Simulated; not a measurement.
# How methods differ on SnClF (SMILES [F][Sn][Cl])

The species is SnClF (3 atoms), meant as a singlet with charge 0. As SMILES, `[F][Sn][Cl]`. The coordinates come from a PBE0-D4/def2-TZVP relaxation.

```xyz
3

F    -1.3896    0.2231   -0.7444
Sn    0.1643    0.8981    0.1907
Cl    1.2143   -1.1860    0.5405
```

Each level gives the energy change with the F1–Sn2 bond stretched from 1.935 to 2.903 Å (eV). The values are calculated.

```
                      level                    kind  program  value (eV)  CPU time (all runs)
  SVWN5/STO-3G (restricted)                     LDA  unnamed        4.26                4.5 s
 revPBE/STO-3G (restricted)                     GGA  unnamed        3.82                6.9 s
 r2SCAN/STO-3G (restricted)                meta-GGA  unnamed        4.21                 19 s
  BHLYP/STO-3G (restricted)           global hybrid  unnamed        4.87                5.3 s
   PBE0/STO-3G (restricted)           global hybrid  unnamed        4.49                5.2 s
  wB97X/STO-3G (restricted)  range-separated hybrid  unnamed        4.86                 18 s
 B2PLYP/STO-3G (restricted)           double hybrid  unnamed        4.34                7.3 s
RPA@PBE/STO-3G (restricted)                     RPA  unnamed        3.10                 11 s
    MP2/STO-3G (restricted)     perturbation theory  unnamed        4.24                3.4 s
BCCD(T)/STO-3G (restricted)   coupled cluster or CI  unnamed        3.10                3.2 s
```

All-electron rows without a relativistic Hamiltonian named are non-relativistic. The first shape isn't each level's own minimum. The values span 3.10 to 4.87 eV. All rows use very small basis sets, so none should be taken for the real molecule's value. In the correlated wave-function rows the outer d shell of Sn is correlated, in sets not made for it. In so small a basis fixed costs decide the times, and correlated methods can beat functionals. CPU times are rough (shared hosts).

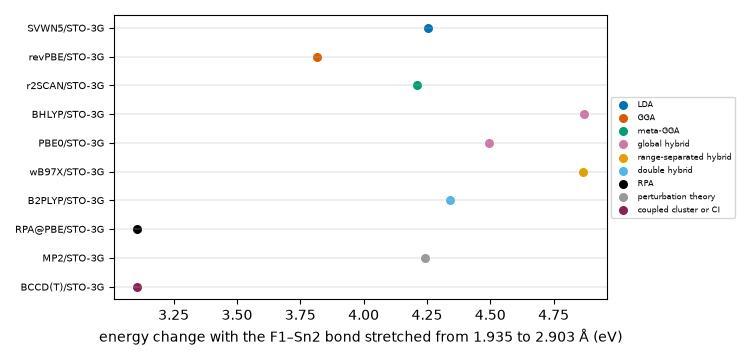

The values of the table, level by level.

Cost: 20 timed runs behind this (inputs of 3 atoms) took 0.93 to 13 s of wall time each (median 2.9 s), on one thread of Arm Neoverse V1. Launch command of the longest: `dft run in.yaml --threads 1 --pin off --max-ram 2610MiB --events-out events.jsonl --progress --plain --runs-dir runs`. The machines were shared, and the program was a development build.
